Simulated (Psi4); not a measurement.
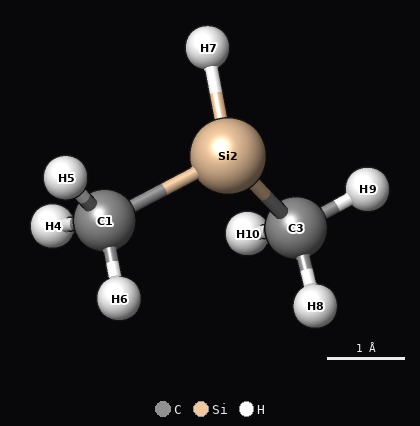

*The structure as given in the input (ball-and-stick view, seen at a tilt; atoms are numbered from 1 in the order of the input).*

Property calculation of C$_{2}$H$_{7}$Si (part 1 of 2)

C$_{2}$H$_{7}$Si, multiplicity 2, computed with r2SCAN/cc-pVQZ-F12, UKS (Psi4 1.11).

The geometry comes from this level: PBE0-D4/def2-TZVP.

**Output**
```
Psi4 1.11 release

   => Loading Basis Set <=

    Name: CC-PVQZ-F12
    Role: ORBITAL
    Keyword: BASIS

         ---------------------------------------------------------
                                   SCF
                              UKS Reference
                        1 Threads,   1525 MiB Core
         ---------------------------------------------------------

  ==> Geometry <==

    Molecular point group: c1
    Full point group: C1

    Geometry (in Angstrom), charge = 0, multiplicity = 2:

       Center              X                  Y                   Z               Mass
    ------------   -----------------  -----------------  -----------------  -----------------
         C           -1.271823779471     0.445859728197    -0.927478571302    12.000000000000
         SI           0.372976220529     0.393259728197    -0.024978571302    27.976926534650
         C            0.538476220529    -1.146440271803     1.035521428698    12.000000000000
         H           -1.380223779471    -0.426840271803    -1.580278571302     1.007825032230
         H           -1.351923779471     1.342159728197    -1.545778571302     1.007825032230
         H           -2.105623779471     0.444759728197    -0.221678571302     1.007825032230
         H            1.500576220529     0.468859728197    -1.003478571302     1.007825032230
         H           -0.250023779471    -1.188140271803     1.790521428698     1.007825032230
         H            1.501576220529    -1.167740271803     1.549321428698     1.007825032230
         H            0.463776220529    -2.048140271803     0.418321428698     1.007825032230

  Running in c1 symmetry.

  Rotational constants: A =      0.63577  B =      0.19919  C =      0.16459 [cm^-1]
  Rotational constants: A =  19059.79121  B =   5971.48363  C =   4934.15699 [MHz]
  Nuclear repulsion =  105.428084828156145

  Charge       = 0
  Multiplicity = 2
  Electrons    = 33
  Nalpha       = 17
  Nbeta        = 16

  ==> Algorithm <==

  SCF Algorithm Type is DF.
  DIIS enabled.
  MOM disabled.
  Fractional occupation disabled.
  Guess Type is SAD.
  Energy threshold   = 1.00e-06
  Density threshold  = 1.00e-06
  Integral threshold = 1.00e-12

  ==> Primary Basis <==

  Basis Set: CC-PVQZ-F12
    Blend: CC-PVQZ-F12
    Number of shells: 156
    Number of basis functions: 508
    Number of Cartesian functions: 619
    Spherical Harmonics?: true
    Max angular momentum: 4

  ==> DFT Potential <==

   => LibXC <=

    Version 7.1.2

   => Composite Functional: R2SCAN <=

    r2SCAN Meta-GGA XC Functional  (0.1021/acs.jpclett.0c02405)

    Deriv               =              1
    GGA                 =           TRUE
    Meta                =           TRUE

    Exchange Hybrid     =          FALSE
    MP2 Hybrid          =          FALSE

   => Exchange Functionals <=

    1.0000   XC_MGGA_X_R2SCAN

   => Correlation Functionals <=

    1.0000   XC_MGGA_C_R2SCAN

   => LibXC Density Thresholds  <==

    XC_MGGA_C_R2SCAN:  1.00E-15
    XC_MGGA_X_R2SCAN:  1.00E-11

   => Molecular Quadrature <=

    Radial Scheme          =       TREUTLER
    Pruning Scheme         =           NONE
    Nuclear Scheme         =       TREUTLER

    Blocking Scheme        =         OCTREE
    BS radius alpha        =              1
    Pruning alpha          =              1
    Radial Points          =             99
    Spherical Points       =            590
    Total Points           =         557680
    Total Blocks           =           3928
    Max Points             =            256
    Max Functions          =            482
    Weights Tolerance      =       1.00E-15

   => Loading Basis Set <=

    Name: (CC-PVQZ-F12 AUX)
    Role: JKFIT
    Keyword: DF_BASIS_SCF

  ==> Integral Setup <==

  ==> DiskDFJK: Density-Fitted J/K Matrices <==

    J tasked:                  Yes
    K tasked:                   No
    wK tasked:                  No
    Integrals threads:           1
    Memory [MiB]:             1030
    Algorithm:                Disk
    Integral Cache:           NONE
    Schwarz Cutoff:          1E-12
    Fitting Condition:       1E-10

   => Auxiliary Basis Set <=

  Basis Set: (CC-PVQZ-F12 AUX)
    Blend: CC-PV5Z-JKFIT
    Number of shells: 226
    Number of basis functions: 1054
    Number of Cartesian functions: 1513
    Spherical Harmonics?: true
    Max angular momentum: 6

  Cached 0.7% of DFT collocation blocks in 0.108 [GiB].

  Minimum eigenvalue in the overlap matrix is 9.5036211095E-06.
  Reciprocal condition number of the overlap matrix is 7.3309470212E-07.
    Using symmetric orthogonalization.

  ==> Pre-Iterations <==

  SCF Guess: Superposition of Atomic Densities via on-the-fly atomic UHF (no occupation information).

   -------------------------
    Irrep   Nso     Nmo
   -------------------------
     A        508     508
   -------------------------
    Total     508     508
   -------------------------

  ==> Iterations <==

                           Total Energy        Delta E     RMS |[F,P]|

   @DF-UKS iter SAD:  -369.10754532400557   -3.69108e+02   0.00000e+00
   @DF-UKS iter   1:  -369.22031022375427   -1.12765e-01   2.28152e-03 ADIIS/DIIS
   @DF-UKS iter   2:  -368.61928771158352    6.01023e-01   2.74683e-03 ADIIS/DIIS
   @DF-UKS iter   3:  -369.84269922860295   -1.22341e+00   3.49971e-04 ADIIS/DIIS
   @DF-UKS iter   4:  -369.86000642267163   -1.73072e-02   1.01073e-04 ADIIS/DIIS
   @DF-UKS iter   5:  -369.86140273245974   -1.39631e-03   2.11892e-05 DIIS
   @DF-UKS iter   6:  -369.86146391256972   -6.11801e-05   4.88818e-06 DIIS
   @DF-UKS iter   7:  -369.86146733250115   -3.41993e-06   9.20297e-07 DIIS
   @DF-UKS iter   8:  -369.86146749023658   -1.57735e-07   5.15550e-07 DIIS
  Energy and wave function converged.

  ==> Post-Iterations <==

   Electrons on quadrature grid:
      Nalpha   =   17.0000023315 ; deviation = 2.331e-06
      Nbeta    =   16.0000014573 ; deviation = 1.457e-06
      Ntotal   =   33.0000037888 ; deviation = 3.789e-06

   @Spin Contamination Metric:   3.833197519E-03
   @S^2 Expected:                7.500000000E-01
   @S^2 Observed:                7.538331975E-01
   @S   Expected:                5.000000000E-01
   @S   Observed:                5.000000000E-01

    Orbital Energies [Eh]
    ---------------------

    Alpha Occupied:

       1A    -65.799475     2A    -10.020064     3A    -10.020054
       4A     -5.187029     5A     -3.532833     6A     -3.527422
       7A     -3.526935     8A     -0.678409     9A     -0.654809
      10A     -0.451602    11A     -0.387632    12A     -0.386005
      13A     -0.370148    14A     -0.369416    15A     -0.295860
      16A     -0.290362    17A     -0.174273

    Alpha Virtual:

      18A      0.001422    19A      0.010518    20A      0.030899
      21A      0.038553    22A      0.043916    23A      0.050101
      24A      0.056407    25A      0.062663    26A      0.065802
      27A      0.070780    28A      0.078274    29A      0.082569
      30A      0.093976    31A      0.096065    32A      0.099429
      33A      0.112769    34A      0.115428    35A      0.120580
      36A      0.144406    37A      0.175389    38A      0.183162
      39A      0.191713    40A      0.192974    41A      0.197376
      42A      0.202994    43A      0.204736    44A      0.208336
      45A      0.235650    46A      0.245986    47A      0.252151
      48A      0.253476    49A      0.259679    50A      0.267806
      51A      0.280039    52A      0.290633    53A      0.301318
      54A      0.307992    55A      0.318572    56A      0.345195
      57A      0.366260    58A      0.371302    59A      0.378943
      60A      0.399119    61A      0.412399    62A      0.433427
      63A      0.434254    64A      0.453912    65A      0.464122
      66A      0.500496    67A      0.505596    68A      0.507600
      69A      0.520313    70A      0.528427    71A      0.530177
      72A      0.545495    73A      0.548144    74A      0.564300
      75A      0.572740    76A      0.580595    77A      0.585143
      78A      0.594092    79A      0.614980    80A      0.634389
      81A      0.658642    82A      0.666630    83A      0.673907
      84A      0.686361    85A      0.686927    86A      0.695657
      87A      0.706330    88A      0.707394    89A      0.719920
      90A      0.732994    91A      0.737505    92A      0.738329
      93A      0.743290    94A      0.759196    95A      0.776758
      96A      0.788018    97A      0.802892    98A      0.823820
      99A      0.827281   100A      0.838966   101A      0.846388
     102A      0.863269   103A      0.901333   104A      0.904549
     105A      0.916899   106A      0.930081   107A      0.937405
     108A      0.972928   109A      0.980379   110A      1.004900
     111A      1.016623   112A      1.030971   113A      1.032333
     114A      1.039372   115A      1.042921   116A      1.078926
     117A      1.112538   118A      1.136667   119A      1.159793
     120A      1.160486   121A      1.176462   122A      1.176924
     123A      1.188359   124A      1.230533   125A      1.238058
     126A      1.241588   127A      1.258419   128A      1.268387
     129A      1.270854   130A      1.284994   131A      1.294641
     132A      1.306230   133A      1.312302   134A      1.322784
     135A      1.325128   136A      1.330940   137A      1.346063
     138A      1.359814   139A      1.360673   140A      1.397587
     141A      1.422079   142A      1.441286   143A      1.445460
     144A      1.462174   145A      1.473699   146A      1.488933
     147A      1.503128   148A      1.514789   149A      1.519187
     150A      1.530508   151A      1.532322   152A      1.533525
     153A      1.563451   154A      1.584192   155A      1.592361
     156A      1.595165   157A      1.610625   158A      1.626330
     159A      1.634431   160A      1.655995   161A      1.659180
     162A      1.676875   163A      1.684938   164A      1.698566
     165A      1.722440   166A      1.722513   167A      1.728638
     168A      1.743167   169A      1.751959   170A      1.763877
     171A      1.767069   172A      1.789226   173A      1.838801
     174A      1.841013   175A      1.861683   176A      1.871479
     177A      1.896810   178A      1.906418   179A      1.923268
     180A      1.928280   181A      1.957580   182A      1.959224
     183A      1.978205   184A      1.990777   185A      1.995289
     186A      2.007465   187A      2.015627   188A      2.036357
     189A      2.059323   190A      2.059703   191A      2.087069
     192A      2.093466   193A      2.103353   194A      2.116594
     195A      2.144244   196A      2.147904   197A      2.167844
     198A      2.174139   199A      2.209009   200A      2.214424
     201A      2.216843   202A      2.237166   203A      2.258904
     204A      2.288397   205A      2.292961   206A      2.325851
     207A      2.347205   208A      2.347362   209A      2.383603
     210A      2.404048   211A      2.412489   212A      2.427013
     213A      2.451037   214A      2.464229   215A      2.482483
     216A      2.503740   217A      2.528806   218A      2.531762
     219A      2.550523   220A      2.553198   221A      2.568107
     222A      2.568702   223A      2.594179   224A      2.599359
     225A      2.640319   226A      2.646354   227A      2.674388
     228A      2.674827   229A      2.681333   230A      2.697783
     231A      2.733950   232A      2.738478   233A      2.748480
     234A      2.757671   235A      2.769326   236A      2.791780
     237A      2.800457   238A      2.811269   239A      2.819986
     240A      2.843396   241A      2.850760   242A      2.857440
     243A      2.858308   244A      2.883300   245A      2.886121
     246A      2.900677   247A      2.944426   248A      2.947361
     249A      2.983120   250A      2.983915   251A      2.996031
     252A      3.015024   253A      3.015650   254A      3.036497
     255A      3.052381   256A      3.087742   257A      3.111240
     258A      3.119758   259A      3.145342   260A      3.147723
     261A      3.170554   262A      3.211368   263A      3.221195
     264A      3.223878   265A      3.247862   266A      3.272488
     267A      3.274202   268A      3.278303   269A      3.303986
     270A      3.312090   271A      3.315716   272A      3.348927
     273A      3.363071   274A      3.385104   275A      3.399059
     276A      3.400787   277A      3.434493   278A      3.441622
     279A      3.449370   280A      3.462571   281A      3.463402
     282A      3.509836   283A      3.516140   284A      3.520413
     285A      3.541136   286A      3.567736   287A      3.568914
     288A      3.579901   289A      3.584238   290A      3.616946
     291A      3.620702   292A      3.650517   293A      3.660456
     294A      3.666640   295A      3.712411   296A      3.722491
     297A      3.735266   298A      3.741402   299A      3.754470
     300A      3.755723   301A      3.797954   302A      3.828108
     303A      3.843672   304A      3.874803   305A      3.899737
     306A      3.903829   307A      3.941994   308A      3.946263
     309A      3.970222   310A      3.979347   311A      3.989019
     312A      3.990653   313A      4.013981   314A      4.034300
     315A      4.041013   316A      4.083930   317A      4.103292
     318A      4.173241   319A      4.177743   320A      4.210840
     321A      4.278854   322A      4.305525   323A      4.311702
     324A      4.382571   325A      4.419702   326A      4.458873
     327A      4.507332   328A      4.521736   329A      4.626300
     330A      4.635931   331A      4.699324   332A      4.719964
     333A      4.736294   334A      4.754932   335A      4.783757
     336A      4.815035   337A      4.844032   338A      4.846162
     339A      4.864708   340A      4.892379   341A      4.918595
     342A      4.962100   343A      4.979508   344A      4.993292
     345A      5.024990   346A      5.025207   347A      5.045472
     348A      5.099178   349A      5.102366   350A      5.153239
     351A      5.162442   352A      5.190182   353A      5.209274
     354A      5.211117   355A      5.228843   356A      5.258919
     357A      5.288799   358A      5.355081   359A      5.402840
     360A      5.420458   361A      5.425328   362A      5.490429
     363A      5.549174   364A      5.553781   365A      5.574235
     366A      5.577312   367A      5.654522   368A      5.670442
     369A      5.709117   370A      5.722595   371A      5.744879
     372A      5.790755   373A      5.800312   374A      5.828079
     375A      5.851244   376A      5.880317   377A      5.894673
     378A      5.911354   379A      5.939313   380A      5.962240
     381A      5.992153   382A      6.018406   383A      6.038873
     384A      6.060726   385A      6.103130   386A      6.153359
     387A      6.160183   388A      6.227632   389A      6.292976
     390A      6.309576   391A      6.332948   392A      6.333067
     393A      6.410897   394A      6.444521   395A      6.451699
     396A      6.607840   397A      6.631831   398A      6.638053
     399A      6.709989   400A      6.902616   401A      6.920463
     402A      6.924143   403A      6.952055   404A      6.972620
     405A      6.992332   406A      7.005321   407A      7.052972
     408A      7.066030   409A      7.080784   410A      7.178565
     411A      7.560002   412A      7.588696   413A      7.595886
     414A      7.608499   415A      7.828729   416A      7.838507
     417A      7.843061   418A      7.850323   419A      7.854923
     420A      7.858447   421A      7.867577   422A      7.881674
     423A      7.894689   424A      7.928797   425A      7.933610
     426A      7.986123   427A      8.000714   428A      8.059578
     429A      8.097912   430A      8.104779   431A      8.222776
     432A      8.267124   433A      8.302756   434A      8.499674
     435A      8.786690   436A      8.819205   437A      8.833416
     438A      8.838991   439A      8.857245   440A      8.857784
     441A      8.868865   442A      8.922400   443A      9.040663
     444A      9.048346   445A      9.127200   446A      9.127479
     447A      9.171011   448A      9.184478   449A     10.016806
     450A     10.045213   451A     10.364913   452A     10.921251
     453A     11.264508   454A     12.524265   455A     12.602553
     456A     12.608447   457A     12.613530   458A     12.637217
     459A     12.729304   460A     12.821473   461A     12.887434
     462A     12.894894   463A     12.991400   464A     13.043174
     465A     13.146994   466A     13.187849   467A     13.266192
     468A     13.303620   469A     13.459810   470A     13.526246
     471A     13.583041   472A     13.618244   473A     13.714277
     474A     13.733911   475A     14.217570   476A     14.626054
     477A     14.644902   478A     14.674935   479A     14.703510
     480A     14.769181   481A     14.775348   482A     14.783895
     483A     14.889761   484A     15.053103   485A     15.058508
     486A     16.237120   487A     16.285403   488A     16.442331
     489A     16.459231   490A     16.488859   491A     16.497573
     492A     18.130085   493A     18.217407   494A     18.299921
     495A     18.602112   496A     18.616993   497A     25.098995
     498A     25.119355   499A     25.128782   500A     25.151459
     501A     25.158202   502A     25.260351   503A     38.260002
     504A     38.326025   505A     47.477449   506A     57.734690
     507A     58.124039   508A     58.340333

    Beta Occupied:
```

Run time: the Psi4 run behind this (10 atoms in its input) took 9.7 min on one thread of Intel Xeon 6975P-C (Granite Rapids). Launch command: `psi4 -n 1 input.dat output.dat`. The host was shared with other jobs, which can slow a run.
